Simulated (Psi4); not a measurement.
# Single-point calculation of CH6O3Sn

System: CH6O3Sn.
Method: r2SCAN/def2-SVP, RKS, dispersion D4, core potentials def2 (Psi4 1.11).

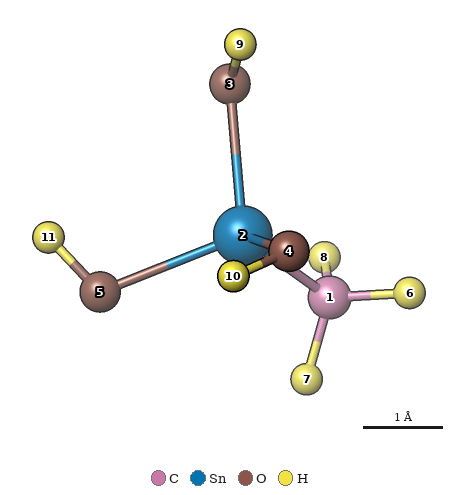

Fig. 1: The structure as given in the input (ball-and-stick view, seen at a tilt; atoms are numbered from 1 in the order of the input). Sticks mark near contacts. Bond lengths as drawn: C–H 1.09 Å, C–Sn 1.79 Å, H–O 0.96 Å and O–Sn 1.96 Å.

Results in brief

- outcome: converged
- total energy: −481.411301 hartree
- dispersion energy: −0.001975 hartree
- basis functions: 112
- HOMO: −6.71 eV
- LUMO: −0.39 eV
- dipole moment: 0.64 D
- hardware: 1 thread of Intel Xeon (Granite Rapids), 32 GiB of memory available, shared host
- wall time: 14 s
- peak memory: 0.95 GiB

The input (job.inp)
```
memory 1600 mb

molecule molecule1 {
  C     -1.353233     0.680003     0.133445
  Sn     0.242220    -0.121540    -0.023890
  O      0.658370    -1.274060     1.505120
  O      1.718000     1.160190    -0.160160
  O      0.358560    -1.259930    -1.614460
  H     -1.230853     1.609733     0.687155
  H     -1.745293     0.889673    -0.860695
  H     -2.032703     0.017383     0.667535
  H      1.532360    -1.093390     1.861260
  H      2.293460     0.964390    -0.904370
  H      0.685300    -2.138250    -1.402000
  units angstrom
  symmetry c1
}

set basis def2-SVP

e_tot, wfn = energy('r2scan-d4', return_wfn=True)
```

Launched with:
```bash
psi4 -n 1 job.inp job.out
```

What the program printed
```
Psi4 1.11 release

   => Loading Basis Set <=

    Name: DEF2-SVP
    Role: ORBITAL
    Keyword: BASIS

    !!!  WARNING: ECP capability is in beta. Please check occupations closely.  !!!

   => R2SCAN-D4(BJ,EEQ)ATM: Empirical Dispersion <=

        a1 =       0.515592
        a2 =       5.773429
       alp =      16.000000
        s6 =       1.000000
        s8 =       0.601875
        s9 =       1.000000
        ga =       3.000000
        gc =       2.000000
        wf =       6.000000

         ---------------------------------------------------------
                                   SCF
                              RKS Reference
                        1 Threads,   1525 MiB Core
         ---------------------------------------------------------

  ==> Geometry <==

    Molecular point group: c1
    Full point group: C1

    Geometry (in Angstrom), charge = 0, multiplicity = 1:

       Center              X                  Y                   Z               Mass
    ------------   -----------------  -----------------  -----------------  -----------------
         C           -1.654669503378     0.831321292647     0.163157094935    12.000000000000
         SN          -0.059216503378     0.029778292647     0.005822094935   119.902201630000
         O            0.356933496622    -1.122741707353     1.534832094935    15.994914619570
         O            1.416563496622     1.311508292647    -0.130447905065    15.994914619570
         O            0.057123496622    -1.108611707353    -1.584747905065    15.994914619570
         H           -1.532289503378     1.761051292647     0.716867094935     1.007825032230
         H           -2.046729503378     1.040991292647    -0.830982905065     1.007825032230
         H           -2.334139503378     0.168701292647     0.697247094935     1.007825032230
         H            1.230923496622    -0.942071707353     1.890972094935     1.007825032230
         H            1.992023496622     1.115708292647    -0.874657905065     1.007825032230
         H            0.383863496622    -1.986931707353    -1.372287905065     1.007825032230

  Running in c1 symmetry.

  Rotational constants: A =      0.09841  B =      0.09839  C =      0.09753 [cm^-1]
  Rotational constants: A =   2950.11153  B =   2949.77463  C =   2923.79645 [MHz]
  Nuclear repulsion =  312.565918124463224

  Charge       = 0
  Multiplicity = 1
  Electrons    = 58
  Nalpha       = 29
  Nbeta        = 29

  ==> Algorithm <==

  SCF Algorithm Type is DF.
  DIIS enabled.
  MOM disabled.
  Fractional occupation disabled.
  Guess Type is SAD.
  Energy threshold   = 1.00e-06
  Density threshold  = 1.00e-06
  Integral threshold = 1.00e-12

  ==> Primary Basis <==

  Basis Set: DEF2-SVP
    Blend: DEF2-SVP
    Number of shells: 52
    Number of basis functions: 112
    Number of Cartesian functions: 118
    Spherical Harmonics?: true
    Max angular momentum: 2

  Core potential: DEF2-SVP
    Number of shells: 4
    Number of ECP primitives: 18
    Number of ECP core electrons: 28
    Max angular momentum: 3

  ==> DFT Potential <==

   => LibXC <=

    Version 7.1.2

   => Composite Functional: R2SCAN-D4BJEEQATM <=

    r2SCAN Meta-GGA XC Functional  (0.1021/acs.jpclett.0c02405)

    Deriv               =              1
    GGA                 =           TRUE
    Meta                =           TRUE

    Exchange Hybrid     =          FALSE
    MP2 Hybrid          =          FALSE

   => Exchange Functionals <=

    1.0000   XC_MGGA_X_R2SCAN

   => Correlation Functionals <=

    1.0000   XC_MGGA_C_R2SCAN

   => LibXC Density Thresholds  <==

    XC_MGGA_C_R2SCAN:  1.00E-15
    XC_MGGA_X_R2SCAN:  1.00E-11

   => Molecular Quadrature <=

    Radial Scheme          =       TREUTLER
    Pruning Scheme         =           NONE
    Nuclear Scheme         =       TREUTLER

    Blocking Scheme        =         OCTREE
    BS radius alpha        =              1
    Pruning alpha          =              1
    Radial Points          =             75
    Spherical Points       =            302
    Total Points           =         236955
    Total Blocks           =           1812
    Max Points             =            256
    Max Functions          =            110
    Weights Tolerance      =       1.00E-15

   => Loading Basis Set <=

    Name: (DEF2-SVP AUX)
    Role: JKFIT
    Keyword: DF_BASIS_SCF

  ==> Integral Setup <==

  DFHelper Memory: AOs need 0.064 GiB; user supplied 0.064 GiB.
  SCF_SUBTYPE=INCORE selected. In-core MEM_DF algorithm will be used.
  Using in-core AOs.

  ==> MemDFJK: Density-Fitted J/K Matrices <==

    J tasked:                   Yes
    K tasked:                    No
    wK tasked:                   No
    Memory [MiB]:                65
    Algorithm:                 Core
    Schwarz Cutoff:           1E-12
    Mask sparsity (%):       2.0408
    Fitting Condition:        1E-10

   => Auxiliary Basis Set <=

  Basis Set: (DEF2-SVP AUX)
    Blend: DEF2-UNIVERSAL-JKFIT
    Number of shells: 182
    Number of basis functions: 632
    Number of Cartesian functions: 797
    Spherical Harmonics?: true
    Max angular momentum: 5

  Cached 50.0% of DFT collocation blocks in 0.647 [GiB].

  Minimum eigenvalue in the overlap matrix is 9.5930478420E-03.
  Reciprocal condition number of the overlap matrix is 1.7356867678E-03.
    Using symmetric orthogonalization.

  ==> Pre-Iterations <==

  SCF Guess: Superposition of Atomic Densities via on-the-fly atomic UHF (no occupation information).

   -------------------------
    Irrep   Nso     Nmo
   -------------------------
     A        112     112
   -------------------------
    Total     112     112
   -------------------------

  ==> Iterations <==

                           Total Energy        Delta E     RMS |[F,P]|

   @DF-RKS iter SAD:  -479.65977688457031   -4.79660e+02   0.00000e+00
   @DF-RKS iter   1:  -480.64934349321624   -9.89567e-01   1.21022e-02 DIIS/ADIIS
   @DF-RKS iter   2:  -479.53640616221207    1.11294e+00   1.84586e-02 DIIS/ADIIS
   @DF-RKS iter   3:  -481.37087437947810   -1.83447e+00   2.56207e-03 DIIS/ADIIS
   @DF-RKS iter   4:  -481.40562165562562   -3.47473e-02   9.32265e-04 DIIS/ADIIS
   @DF-RKS iter   5:  -481.41110967438726   -5.48802e-03   1.89711e-04 DIIS/ADIIS
   @DF-RKS iter   6:  -481.41127035419743   -1.60680e-04   7.66299e-05 DIIS
   @DF-RKS iter   7:  -481.41129554624786   -2.51921e-05   3.25763e-05 DIIS
   @DF-RKS iter   8:  -481.41130096112227   -5.41487e-06   3.92500e-06 DIIS
   @DF-RKS iter   9:  -481.41130106185341   -1.00731e-07   3.23151e-07 DIIS
  Energy and wave function converged.

  ==> Post-Iterations <==

   Electrons on quadrature grid:
      Ntotal   =   57.9999613784 ; deviation = -3.862e-05

    Orbital Energies [Eh]
    ---------------------

    Doubly Occupied:

       1A    -18.937119     2A    -18.937089     3A    -18.937075
       4A    -10.058420     5A     -5.051684     6A     -3.392579
       7A     -3.392576     8A     -3.392022     9A     -1.005046
      10A     -1.005042    11A     -1.004421    12A     -0.982202
      13A     -0.982201    14A     -0.913999    15A     -0.877898
      16A     -0.877895    17A     -0.697419    18A     -0.484675
      19A     -0.436387    20A     -0.436371    21A     -0.401136
      22A     -0.401123    23A     -0.346644    24A     -0.323033
      25A     -0.284642    26A     -0.284618    27A     -0.251345
      28A     -0.251339    29A     -0.246641

    Virtual:

      30A     -0.014455    31A      0.046784    32A      0.046799
      33A      0.069922    34A      0.113081    35A      0.113088
      36A      0.122779    37A      0.141173    38A      0.141188
      39A      0.182971    40A      0.250402    41A      0.303146
      42A      0.303168    43A      0.334208    44A      0.393806
      45A      0.393820    46A      0.412852    47A      0.506215
      48A      0.506231    49A      0.618802    50A      0.618868
      51A      0.648204    52A      0.666092    53A      0.666110
      54A      0.687913    55A      0.718928    56A      0.718948
      57A      0.782942    58A      0.908910    59A      0.982676
      60A      0.982696    61A      0.985010    62A      1.055446
      63A      1.055475    64A      1.080331    65A      1.111299
      66A      1.111358    67A      1.150774    68A      1.291939
      69A      1.292003    70A      1.361357    71A      1.361524
      72A      1.419342    73A      1.490691    74A      1.498895
      75A      1.529351    76A      1.529397    77A      1.643513
      78A      1.675916    79A      1.675932    80A      1.757588
      81A      1.757622    82A      1.807559    83A      1.982629
      84A      1.982669    85A      2.187349    86A      2.285330
      87A      2.285344    88A      2.293471    89A      2.423340
      90A      2.423349    91A      2.687638    92A      2.697650
      93A      2.697752    94A      2.723093    95A      2.775919
      96A      2.832741    97A      2.832779    98A      2.930812
      99A      2.930834   100A      2.993043   101A      3.004551
     102A      3.004615   103A      3.016999   104A      3.026900
     105A      3.026934   106A      3.786758   107A      3.793179
     108A      3.793224   109A     15.554962   110A     15.555390
     111A     15.969342   112A     52.237465

    Final Occupation by Irrep:
              A
    DOCC [    29 ]
    NA   [    29 ]
    NB   [    29 ]

  @DF-RKS Final Energy:  -481.41130106185341

   => Energetics <=

    Nuclear Repulsion Energy =            312.5659181244632236
    One-Electron Energy =               -1365.6190690740857008
    Two-Electron Energy =                 623.3305835461823108
    DFT Exchange-Correlation Energy =     -51.6867589535922107
    Empirical Dispersion Energy =          -0.0019747048209844
    VV10 Nonlocal Energy =                  0.0000000000000000
    Total Energy =                       -481.4113010618534076

Computation Completed

Properties will be evaluated at   0.000000,   0.000000,   0.000000 [a0]

Properties computed using the SCF density matrix

 Multipole Moments:

 ------------------------------------------------------------------------------------
     Multipole            Electronic (a.u.)      Nuclear  (a.u.)        Total (a.u.)
 ------------------------------------------------------------------------------------

 L = 1.  Multiply by 2.5417464519 to convert [e a0] to [Debye]
 Dipole X            :         -2.3189963            2.0935063           -0.2254900
 Dipole Y            :          1.1678223           -1.0549623            0.1128600
 Dipole Z            :          0.2272943           -0.2054576            0.0218366
 Magnitude           :                                                    0.2531007

 ------------------------------------------------------------------------------------

	total time  =         13 seconds =       0.22 minutes

    Psi4 run time: 0:00:13.07
```

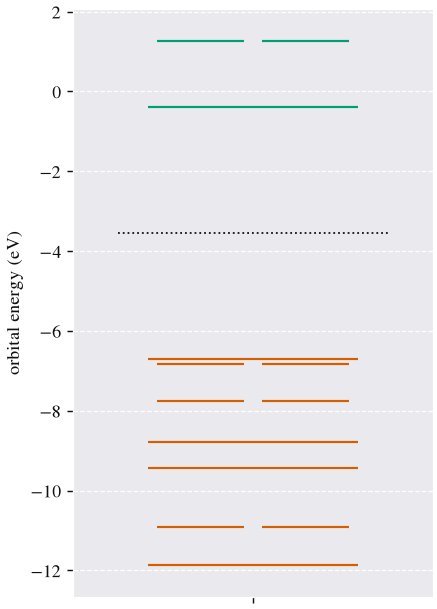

Fig. 2: Orbital energies near the frontier; the dotted line parts filled from empty levels, and levels within 0.02 eV of each other stand side by side. Highest filled −6.71 eV, lowest empty −0.39 eV, 6.32 eV apart.
